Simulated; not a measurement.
## Geometry relaxation, with input and output: BNH₂

The run: geometry relaxation of BNH₂. Method and program: wB97X-V/def2-SVP, RKS.

Figures and captions count atoms from 1; the log counts them from 0 in places.

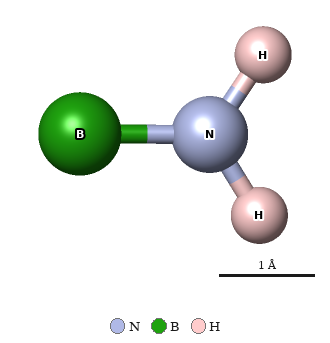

**Figure 1.** The starting structure (ball-and-stick view, seen on its broad side). Bond lengths as drawn: B–N 1.38 Å and H–N 1.01 Å.

Summary:

- outcome: converged
- total energy: −80.648447 hartree
- basis functions: 38
- largest force: 0.003 eV/Å
- SCF solution under orbital rotations: stable
- dipole moment: 4.12 D
- hardware: 1 thread of Intel Xeon @ 2.50GHz (Skylake/Cascade Lake), 12 GiB of memory available, shared host
- wall time: 9.9 s
- peak memory: 0.13 GiB

The input:
```yaml
crystal:
  periodic: [false, false, false]
  atoms:
    - {symbol: N, position_ang: [-0.334000, 0.412100, -0.256700]}
    - {symbol: B, position_ang: [-0.098400, -0.544600, 0.704400]}
    - {symbol: H, position_ang: [-1.176700, 0.959900, -0.273100]}
    - {symbol: H, position_ang: [0.315800, 0.625100, -1.000600]}
basis:
  gaussian: {orbitals: def2-SVP}
relax: {}
hamiltonian: {xc: {name: wB97X-V}}
```

Run as:
```bash
dft run input.yaml --threads 1 --pin off --max-ram 3480MiB --events-out events.jsonl --progress --plain --runs-dir runs
```

The program's output:
```
The last accepted step is kept in runs//last_step.txt (removed where the run ends without a failure and the disk answers)
Functional definition: wB97X-V
  name "wB97X-V"
  parameter omega = 0.3/bohr
  parameter cx = 0.167
  parameter cx1 = 0.603
  parameter cx2 = 1.194
  parameter css0 = 0.556
  parameter css1 = -0.257
  parameter cos0 = 1.219
  parameter cos1 = -1.850
  parameter b = 6.0
  parameter c = 0.01
  exchange = spin_sum(e_x_unif_sr(omega)*poly(b97_u_x, 1 - cx, cx1, cx2)) + cx*exact_x_sr(omega) + exact_x_lr(omega)
  correlation = spin_sum(e_c_pw_same_spin*poly(b97_u_same, css0, css1))
      + integral(e_c_pw_opposite_spin*poly(b97_u_opposite, cos0, cos1)) + vv10(b, c)
433 factors; integrals over basis functions are off by at most 3.7e-4 eV
118 factors; integrals over basis functions are off by at most 1.4e-6 eV
mean field evaluation 1: about -2191.7272 eV, gradient 3.8e1 eV
mean field evaluation 2: about -2192.3260 eV, gradient 3.4e1 eV
mean field evaluation 4: about -2194.5505 eV, gradient 5.5e-1 eV
mean field evaluation 8: about -2194.5499 eV, gradient 3.0e-3 eV
mean field -2194.54990492 eV, -80.6482214864 hartree, gradient 2.0e-5 eV, S^2 0.000000; 0 other end points of the search recorded, 0 dependent functions left out
the calculation of the forces begins
reference -2194.54990369 eV, -80.6482214413 hartree; 7, 7 occupied and 31, 31 virtual orbitals, 433 factors
relax step   1: F+E_penalty+E_count = -2194.54990492 eV  Δ(F+E_penalty+E_count) = +0.000e0 eV  max|allowed force component| = 5.439e-1 eV/Å  Δτ_max = 0.0000 Å  (22 SCF iters, accepted)
these checks for a lower state are left out or cut short: starts, cluster_reference, orbital_swaps, neighbouring_geometries, increment
433 factors; integrals over basis functions are off by at most 3.7e-4 eV
118 factors; integrals over basis functions are off by at most 1.4e-6 eV
mean field evaluation 16: about -2194.5556 eV, gradient 3.1e-2 eV
mean field -2194.55561872 eV, -80.6484314649 hartree, gradient 9.1e-6 eV, S^2 0.000000; 0 other end points of the search recorded, 0 dependent functions left out
the calculation of the forces begins
reference -2194.55561750 eV, -80.6484314197 hartree; 7, 7 occupied and 31, 31 virtual orbitals, 433 factors
relax step   2: F+E_penalty+E_count = -2194.55561872 eV  Δ(F+E_penalty+E_count) = -5.714e-3 eV  max|allowed force component| = 1.134e-1 eV/Å  Δτ_max = 0.0097 Å  (27 SCF iters, accepted)
these checks for a lower state are left out or cut short: starts, cluster_reference, orbital_swaps, neighbouring_geometries, increment
433 factors; integrals over basis functions are off by at most 3.8e-4 eV
118 factors; integrals over basis functions are off by at most 1.4e-6 eV
mean field -2194.55593511 eV, -80.6484430920 hartree, gradient 2.6e-5 eV, S^2 0.000000; 0 other end points of the search recorded, 0 dependent functions left out
the calculation of the forces begins
reference -2194.55593389 eV, -80.6484430469 hartree; 7, 7 occupied and 31, 31 virtual orbitals, 433 factors
relax step   3: F+E_penalty+E_count = -2194.55593511 eV  Δ(F+E_penalty+E_count) = -3.164e-4 eV  max|allowed force component| = 2.513e-2 eV/Å  Δτ_max = 0.0043 Å  (22 SCF iters, accepted)
these checks for a lower state are left out or cut short: starts, cluster_reference, orbital_swaps, neighbouring_geometries, increment
433 factors; integrals over basis functions are off by at most 3.7e-4 eV
118 factors; integrals over basis functions are off by at most 1.4e-6 eV
mean field evaluation 32: about -2194.5560 eV, gradient 9.5e-6 eV
mean field -2194.55603188 eV, -80.6484466481 hartree, gradient 9.5e-6 eV, S^2 0.000000; 0 other end points of the search recorded, 0 dependent functions left out
the calculation of the forces begins
reference -2194.55603065 eV, -80.6484466030 hartree; 7, 7 occupied and 31, 31 virtual orbitals, 433 factors
relax step   4: F+E_penalty+E_count = -2194.55603188 eV  Δ(F+E_penalty+E_count) = -9.677e-5 eV  max|allowed force component| = 1.990e-3 eV/Å  Δτ_max = 0.0045 Å  (23 SCF iters, accepted)
```

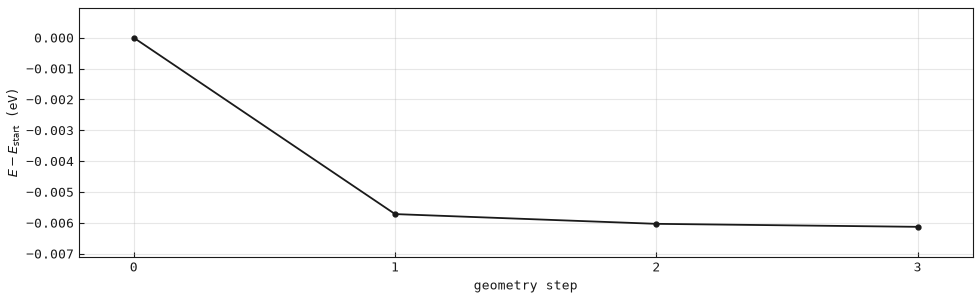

**Figure 2.** Progress of the relaxation, step by step (the first geometry is step 0 here and step 1 in the log). H3 moves most after the best rigid fit: 0.015 Å. Largest moves by element: H 0.015 Å, B 0.006 Å, N 0.002 Å. Among the contacts that change: N1–H3 1.005 → 1.018 Å. After 3 geometry steps the energy has fallen by 0.006 eV. Largest force component: 0.54 eV/Å at the start, 0.002 eV/Å at the end. (Atoms are counted from 1 in the order of the input.)

```
433 factors; integrals over basis functions are off by at most 3.7e-4 eV
118 factors; integrals over basis functions are off by at most 1.4e-6 eV
mean field -2194.55603188 eV, -80.6484466481 hartree, gradient 9.5e-6 eV, S^2 0.000000; 1 other end points of the search recorded, 0 dependent functions left out
the calculation of the forces begins
reference -2194.55603065 eV, -80.6484466030 hartree; 7, 7 occupied and 31, 31 virtual orbitals, 433 factors
Total energy: -2194.55603065 eV, -80.6484466030 hartree
Atom 0 at    -0.335675     0.412585    -0.255803 Å, force    -0.000836     0.001633    -0.001990 eV/Å
Atom 1 at    -0.093160    -0.548093     0.704545 Å, force     0.000394    -0.000293     0.000244 eV/Å
Atom 2 at    -1.189481     0.967387    -0.272433 Å, force     0.000216    -0.000492     0.000665 eV/Å
Atom 3 at     0.325015     0.620621    -1.002310 Å, force     0.000227    -0.000848     0.001081 eV/Å
Dipole moment:    -0.150914     0.597347    -0.597372 e Å
```

Trajectory as extended XYZ (Å, eV, eV/Å), 4 frames, from step=1 to step=4:
```
4
Properties=species:S:1:pos:R:3:forces:R:3 step=1 energy=-2194.54990
N    -0.3340    0.4121   -0.2567    0.2354  -0.2616   0.1337
B    -0.0984   -0.5446    0.7044    0.0422  -0.1107   0.1000
H    -1.1767    0.9599   -0.2731   -0.5439   0.3333   0.0137
H     0.3158    0.6251   -1.0006    0.2663   0.0390  -0.2473
4
Properties=species:S:1:pos:R:3:forces:R:3 step=2 energy=-2194.55562
N    -0.3335    0.4111   -0.2565    0.0240  -0.0184   0.0050
B    -0.0965   -0.5470    0.7060    0.0201  -0.0396   0.0316
H    -1.1852    0.9644   -0.2718   -0.1134   0.0636   0.0094
H     0.3220    0.6239   -1.0037    0.0693  -0.0057  -0.0460
4
Properties=species:S:1:pos:R:3:forces:R:3 step=3 energy=-2194.55593
N    -0.3319    0.4143   -0.2541   -0.0251   0.0148  -0.0169
B    -0.0962   -0.5486    0.7056    0.0108  -0.0030   0.0005
H    -1.1887    0.9648   -0.2723    0.0027  -0.0013   0.0062
H     0.3235    0.6220   -1.0052    0.0117  -0.0105   0.0102
4
Properties=species:S:1:pos:R:3:forces:R:3 step=4 energy=-2194.55603
N    -0.3357    0.4126   -0.2558   -0.0008   0.0016  -0.0020
B    -0.0932   -0.5481    0.7045    0.0004  -0.0003   0.0002
H    -1.1895    0.9674   -0.2724    0.0002  -0.0005   0.0007
H     0.3250    0.6206   -1.0023    0.0002  -0.0008   0.0011
```

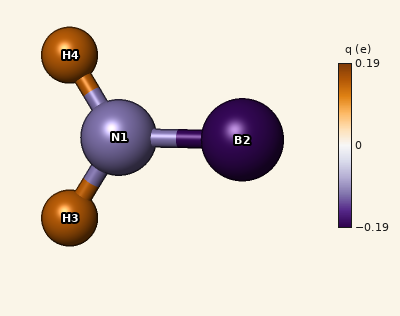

**Figure 3.** Mulliken charges, as the colour of each atom (ball-and-stick view, seen at a tilt; atoms are numbered from 1 in the order of the input). By element: N −0.11, B −0.18 and H +0.15 e.
